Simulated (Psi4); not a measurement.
**C2H2Cl2F2 (1,1-dichloro-2,2-difluoroethane) at PBE/def2-SVP**

What is the vertical singlet–triplet gap of C2H2Cl2F2 (1,1-dichloro-2,2-difluoroethane) at PBE/def2-SVP? 

The results are computed with Psi4 1.11.

13 further runs of the same task are left out: 12 that didn't finish, 1 set aside as unsound or not needed.

## 1. The system as given

C2H2Cl2F2 has 8 atoms, charge 0, and is taken as a singlet. As SMILES, `FC(F)C(Cl)Cl`. The shape is that of a PBE0-D4/def2-TZVP optimisation. This is one conformer, not always the lowest.

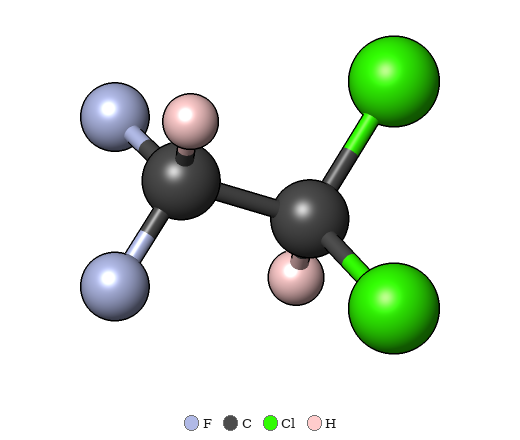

Viewed from a chosen angle; fluorine light blue, carbon dark grey, chlorine green, hydrogen pink.

## 2. Energy and forces at PBE/def2-SVP

The input, calc.dat:

```
memory 2.2 GB

molecule m {
  0 1
  F      0.408370    -1.137320     1.314790
  C      0.672870    -0.311460     0.282290
  F      1.286580    -1.040250    -0.671770
  C     -0.639670     0.230610    -0.271540
  Cl    -0.309580     1.248420    -1.669870
  Cl    -1.486960     1.117430     0.991650
  H      1.340900     0.487530     0.616660
  H     -1.272520    -0.594960    -0.592210
  symmetry c1
}

set globals {
  basis                def2-SVP
  puream               true
  e_convergence        1e-09
  d_convergence        1e-08
  scf_type             pk
  dft_radial_points    99
  dft_spherical_points 590
}

result, w = gradient('pbe', return_wfn=True)
oeprop(w, 'QUADRUPOLE', 'LOWDIN_CHARGES', 'MULLIKEN_CHARGES', title='PBE')
```

Command:

```console
$ psi4 -i calc.dat -o calc.out -n 1
```

calc.out:

```text
Psi4 1.11 release

gradient() will perform analytic gradient computation.

   => Loading Basis Set <=

    Name: DEF2-SVP
    Role: ORBITAL
    Keyword: BASIS

         ---------------------------------------------------------
                                   SCF
                              RKS Reference
                        1 Threads,   2098 MiB Core
         ---------------------------------------------------------

  ==> Geometry <==

    Molecular point group: c1
    Full point group: C1

    Geometry (in Angstrom), charge = 0, multiplicity = 1:

       Center              X                  Y                   Z               Mass
    ------------   -----------------  -----------------  -----------------  -----------------
         F            0.633485697406    -1.438045554729     1.399497480705    18.998403162730
         C            0.897985697406    -0.612185554729     0.366997480705    12.000000000000
         F            1.511695697407    -1.340975554729    -0.587062519295    18.998403162730
         C           -0.414554302594    -0.070115554729    -0.186832519295    12.000000000000
         CL          -0.084464302594     0.947694445271    -1.585162519295    34.968852682000
         CL          -1.261844302594     0.816704445271     1.076357480705    34.968852682000
         H            1.566015697407     0.186804445271     0.701367480705     1.007825032230
         H           -1.047404302594    -0.895685554729    -0.507502519295     1.007825032230

  Running in c1 symmetry.

  Rotational constants: A =      0.08396  B =      0.07098  C =      0.03982 [cm^-1]
  Rotational constants: A =   2516.93284  B =   2127.90817  C =   1193.90505 [MHz]
  Nuclear repulsion =  380.494885379981667

  Charge       = 0
  Multiplicity = 1
  Electrons    = 66
  Nalpha       = 33
  Nbeta        = 33

  ==> Algorithm <==

  SCF Algorithm Type is PK.
  DIIS enabled.
  MOM disabled.
  Fractional occupation disabled.
  Guess Type is SAD.
  Energy threshold   = 1.00e-09
  Density threshold  = 1.00e-08
  Integral threshold = 1.00e-12

  ==> Primary Basis <==

  Basis Set: DEF2-SVP
    Blend: DEF2-SVP
    Number of shells: 46
    Number of basis functions: 102
    Number of Cartesian functions: 108
    Spherical Harmonics?: true
    Max angular momentum: 2

  ==> DFT Potential <==

   => LibXC <=

    Version 7.1.2

   => Composite Functional: PBE <=

    PBE GGA Exchange-Correlation Functional

    Deriv               =              1
    GGA                 =           TRUE
    Meta                =          FALSE

    Exchange Hybrid     =          FALSE
    MP2 Hybrid          =          FALSE

   => Exchange Functionals <=

    1.0000     XC_GGA_X_PBE

   => Correlation Functionals <=

    1.0000     XC_GGA_C_PBE

   => LibXC Density Thresholds  <==

    XC_GGA_C_PBE:  1.00E-12
    XC_GGA_X_PBE:  1.00E-15

   => Molecular Quadrature <=

    Radial Scheme          =       TREUTLER
    Pruning Scheme         =           NONE
    Nuclear Scheme         =       TREUTLER

    Blocking Scheme        =         OCTREE
    BS radius alpha        =              1
    Pruning alpha          =              1
    Radial Points          =             99
    Spherical Points       =            590
    Total Points           =         434278
    Total Blocks           =           3123
    Max Points             =            256
    Max Functions          =             98
    Weights Tolerance      =       1.00E-15

  ==> Integral Setup <==

  Using in-core PK algorithm.
   Calculation information:
      Number of atoms:                   8
      Number of AO shells:              46
      Number of primitives:             94
      Number of atomic orbitals:       108
      Number of basis functions:       102

      Integral cutoff                 1.00e-12
      Number of threads:                 1

  Performing in-core PK
  Using 27599262 doubles for integral storage.
  We computed 495864 shell quartets total.
  Whereas there are 584821 unique shell quartets.

  ==> DiskJK: Disk-Based J/K Matrices <==

    J tasked:                  Yes
    K tasked:                   No
    wK tasked:                  No
    Memory [MiB]:              825
    Schwarz Cutoff:          1E-12

  Cached 50.0% of DFT collocation blocks in 0.487 [GiB].

  Minimum eigenvalue in the overlap matrix is 3.2481413269E-03.
  Reciprocal condition number of the overlap matrix is 6.5743030573E-04.
    Using symmetric orthogonalization.

  ==> Pre-Iterations <==

  SCF Guess: Superposition of Atomic Densities via on-the-fly atomic UHF (no occupation information).

   -------------------------
    Irrep   Nso     Nmo
   -------------------------
     A        102     102
   -------------------------
    Total     102     102
   -------------------------

  ==> Iterations <==

                        Total Energy        Delta E     RMS |[F,P]|

   @RKS iter SAD: -1196.31222879245047   -1.19631e+03   0.00000e+00
   @RKS iter   1: -1196.19937291925567    1.12856e-01   5.09738e-03 DIIS/ADIIS
   @RKS iter   2: -1196.05596290188851    1.43410e-01   7.09604e-03 DIIS/ADIIS
   @RKS iter   3: -1196.31679815180223   -2.60835e-01   1.53321e-03 DIIS/ADIIS
   @RKS iter   4: -1196.32791441646737   -1.11163e-02   3.93886e-04 DIIS/ADIIS
   @RKS iter   5: -1196.32844028929435   -5.25873e-04   1.58691e-04 DIIS/ADIIS
   @RKS iter   6: -1196.32852852417204   -8.82349e-05   3.87764e-05 DIIS
   @RKS iter   7: -1196.32853477611275   -6.25194e-06   9.64877e-06 DIIS
   @RKS iter   8: -1196.32853528504461   -5.08932e-07   1.00264e-06 DIIS
   @RKS iter   9: -1196.32853528966393   -4.61932e-09   3.31211e-07 DIIS
   @RKS iter  10: -1196.32853529025851   -5.94582e-10   3.12812e-08 DIIS
   @RKS iter  11: -1196.32853529026329   -4.77485e-12   8.76179e-09 DIIS
  Energy and wave function converged.

  ==> Post-Iterations <==

   Electrons on quadrature grid:
      Ntotal   =   66.0000006910 ; deviation = 6.910e-07

    Orbital Energies [Eh]
    ---------------------

    Doubly Occupied:

       1A   -100.655528     2A   -100.655483     3A    -24.285408
       4A    -24.285320     5A    -10.068182     6A    -10.020046
       7A     -9.192461     8A     -9.192424     9A     -7.024372
      10A     -7.024354    11A     -7.011740    12A     -7.011723
      13A     -7.011413    14A     -7.011405    15A     -1.156183
      16A     -1.092529    17A     -0.850202    18A     -0.765391
      19A     -0.670155    20A     -0.583758    21A     -0.517976
      22A     -0.506361    23A     -0.484411    24A     -0.432398
      25A     -0.422131    26A     -0.372801    27A     -0.368642
      28A     -0.351145    29A     -0.323861    30A     -0.296012
      31A     -0.292138    32A     -0.272329    33A     -0.270738

    Virtual:

      34A     -0.028431    35A     -0.010617    36A      0.045175
      37A      0.070781    38A      0.103290    39A      0.120004
      40A      0.161733    41A      0.362128    42A      0.372930
      43A      0.390585    44A      0.395633    45A      0.419863
      46A      0.426693    47A      0.501157    48A      0.511541
      49A      0.534682    50A      0.543033    51A      0.580469
      52A      0.647054    53A      0.689256    54A      0.689525
      55A      0.706503    56A      0.712267    57A      0.716019
      58A      0.733166    59A      0.741964    60A      0.751953
      61A      0.763695    62A      0.815987    63A      0.859143
      64A      0.919845    65A      0.966850    66A      1.021969
      67A      1.031628    68A      1.082381    69A      1.137966
      70A      1.206786    71A      1.260315    72A      1.266796
      73A      1.281448    74A      1.322644    75A      1.328435
      76A      1.462924    77A      1.563230    78A      1.617867
      79A      1.657464    80A      1.674959    81A      1.712606
      82A      1.774019    83A      1.875171    84A      1.938492
      85A      1.954515    86A      2.007700    87A      2.109257
      88A      2.145647    89A      2.251163    90A      2.348491
      91A      2.654923    92A      2.788454    93A      2.947921
      94A      2.959612    95A      2.974788    96A      3.005182
      97A      3.013242    98A      3.248048    99A      3.292884
     100A      3.383401   101A      3.616102   102A      3.733576

    Final Occupation by Irrep:
              A
    DOCC [    33 ]
    NA   [    33 ]
    NB   [    33 ]

  @RKS Final Energy: -1196.32853529026329

   => Energetics <=

    Nuclear Repulsion Energy =            380.4948853799816675
    One-Electron Energy =               -2410.0107227221928952
    Two-Electron Energy =                 921.5493154210994362
    DFT Exchange-Correlation Energy =     -88.3620133691515122
    Empirical Dispersion Energy =           0.0000000000000000
    VV10 Nonlocal Energy =                  0.0000000000000000
    Total Energy =                      -1196.3285352902632894

Computation Completed

Properties will be evaluated at   0.000000,   0.000000,   0.000000 [a0]

Properties computed using the SCF density matrix

 Multipole Moments:

 ------------------------------------------------------------------------------------
     Multipole            Electronic (a.u.)      Nuclear  (a.u.)        Total (a.u.)
 ------------------------------------------------------------------------------------

 L = 1.  Multiply by 2.5417464519 to convert [e a0] to [Debye]
 Dipole X            :          0.2526936           -0.3050282           -0.0523346
 Dipole Y            :         -0.2746907            0.3418579            0.0671671
 Dipole Z            :          0.0989559           -0.1188945           -0.0199386
 Magnitude           :                                                    0.0874522

 ------------------------------------------------------------------------------------

	total time  =         22 seconds =       0.37 minutes

         ------------------------------------------------------------
                                   SCF GRAD
         ------------------------------------------------------------

  ==> Geometry <==

    Molecular point group: c1
    Full point group: C1

    Geometry (in Angstrom), charge = 0, multiplicity = 1:

       Center              X                  Y                   Z               Mass
    ------------   -----------------  -----------------  -----------------  -----------------
         F            0.633485697406    -1.438045554729     1.399497480705    18.998403162730
         C            0.897985697406    -0.612185554729     0.366997480705    12.000000000000
         F            1.511695697407    -1.340975554729    -0.587062519295    18.998403162730
         C           -0.414554302594    -0.070115554729    -0.186832519295    12.000000000000
         CL          -0.084464302594     0.947694445271    -1.585162519295    34.968852682000
         CL          -1.261844302594     0.816704445271     1.076357480705    34.968852682000
         H            1.566015697407     0.186804445271     0.701367480705     1.007825032230
         H           -1.047404302594    -0.895685554729    -0.507502519295     1.007825032230

  Nuclear repulsion =  380.494885379981667

  ==> Basis Set <==

  Basis Set: DEF2-SVP
    Blend: DEF2-SVP
    Number of shells: 46
    Number of basis functions: 102
    Number of Cartesian functions: 108
    Spherical Harmonics?: true
    Max angular momentum: 2

  ==> DirectJKGrad: Integral-Direct SCF Gradients <==

    Gradient:                    1
    J tasked:                  Yes
    K tasked:                   No
    wK tasked:                  No
    Integrals threads:           1
    Schwarz Cutoff:          1E-12

  ==> DFT Potential <==

   => LibXC <=

    Version 7.1.2

   => Composite Functional: PBE <=

    PBE GGA Exchange-Correlation Functional

    Deriv               =              1
    GGA                 =           TRUE
    Meta                =          FALSE

    Exchange Hybrid     =          FALSE
    MP2 Hybrid          =          FALSE

   => Exchange Functionals <=

    1.0000     XC_GGA_X_PBE

   => Correlation Functionals <=

    1.0000     XC_GGA_C_PBE

   => LibXC Density Thresholds  <==

    XC_GGA_C_PBE:  1.00E-12
    XC_GGA_X_PBE:  1.00E-15

   => Molecular Quadrature <=

    Radial Scheme          =       TREUTLER
    Pruning Scheme         =           NONE
    Nuclear Scheme         =       TREUTLER

    Blocking Scheme        =         OCTREE
    BS radius alpha        =              1
    Pruning alpha          =              1
    Radial Points          =             99
    Spherical Points       =            590
    Total Points           =         434278
    Total Blocks           =           3123
    Max Points             =            256
    Max Functions          =             98
    Weights Tolerance      =       1.00E-15

  -Total Gradient:
     Atom            X                  Y                   Z
    ------   -----------------  -----------------  -----------------
       1        0.003201363992     0.005887051990    -0.010322987848
       2        0.002529117951     0.006690603046     0.001428903705
       3       -0.005686527857     0.004911593858     0.009767774891
       4       -0.004211428715    -0.004505545106    -0.002067311871
       5       -0.002053500868    -0.006385355916     0.010622808728
       6        0.006697658890    -0.005417024028    -0.009158728172
       7       -0.006896628893    -0.011263044534    -0.003600420511
       8        0.006438941494     0.010061054705     0.003337277456

	total time  =          9 seconds =       0.15 minutes

Properties will be evaluated at   0.000000,   0.000000,   0.000000 [a0]

Properties computed using the PBE density matrix

 Multipole Moments:

 ------------------------------------------------------------------------------------
     Multipole            Electronic (a.u.)      Nuclear  (a.u.)        Total (a.u.)
 ------------------------------------------------------------------------------------

 L = 1.  Multiply by 2.5417464519 to convert [e a0] to [Debye]
 Dipole X            :          0.2526936           -0.3050282           -0.0523346
 Dipole Y            :         -0.2746907            0.3418579            0.0671671
 Dipole Z            :          0.0989559           -0.1188945           -0.0199386
 Magnitude           :                                                    0.0874522

 L = 2.  Multiply by 1.3450342976 to convert [e a0^2] to [Debye ang]
 Quadrupole XX       :       -251.0782419          217.0749034          -34.0033385
 Quadrupole XY       :        170.4938392         -168.6138155            1.8800237
 Quadrupole XZ       :         60.7854310          -59.8128632            0.9725678
 Quadrupole YY       :       -265.9639895          230.3987184          -35.5652710
 Quadrupole YZ       :         80.5079630          -79.6551325            0.8528305
 Quadrupole ZZ       :       -338.7352696          303.2120177          -35.5232519
 Traceless XX        :         34.1809251          -33.1536431            1.0272820
 Traceless YY        :         19.2951775          -19.8298281           -0.5346506
 Traceless ZZ        :        -53.4761026           52.9834712           -0.4926314

 ------------------------------------------------------------------------------------
  Mulliken Charges: (a.u.)
   Center  Symbol    Alpha    Beta     Spin     Total
       1     F     4.58407  4.58407  0.00000 -0.16815
       2     C     2.78993  2.78993  0.00000  0.42013
       3     F     4.58407  4.58407  0.00000 -0.16813
       4     C     3.04290  3.04290  0.00000 -0.08579
       5    CL     8.53233  8.53233  0.00000 -0.06466
       6    CL     8.53231  8.53231  0.00000 -0.06461
       7     H     0.49028  0.49028  0.00000  0.01943
       8     H     0.44411  0.44411  0.00000  0.11178

   Total alpha = 33.00000, Total beta = 33.00000, Total charge =  0.00000

  Lowdin Charges: (a.u.)
   Center  Symbol    Alpha    Beta     Spin     Total
       1     F     4.53136  4.53136  0.00000 -0.06272
       2     C     2.94665  2.94665  0.00000  0.10671
       3     F     4.53135  4.53135  0.00000 -0.06270
       4     C     3.11354  3.11354  0.00000 -0.22708
       5    CL     8.44777  8.44777  0.00000  0.10446
       6    CL     8.44774  8.44774  0.00000  0.10452
       7     H     0.49736  0.49736  0.00000  0.00527
       8     H     0.48423  0.48423  0.00000  0.03154

  Total alpha = 33.00000, Total beta = 33.00000, Total charge =  0.00000

    Psi4 run time: 0:00:31.25
```

Wall time 33 s (1 thread of Intel Xeon Platinum 8259CL at 2.50GHz (Skylake/Cascade Lake), shared host); peak memory 0.94 GiB.

(Part 1 of 2 ends here.)
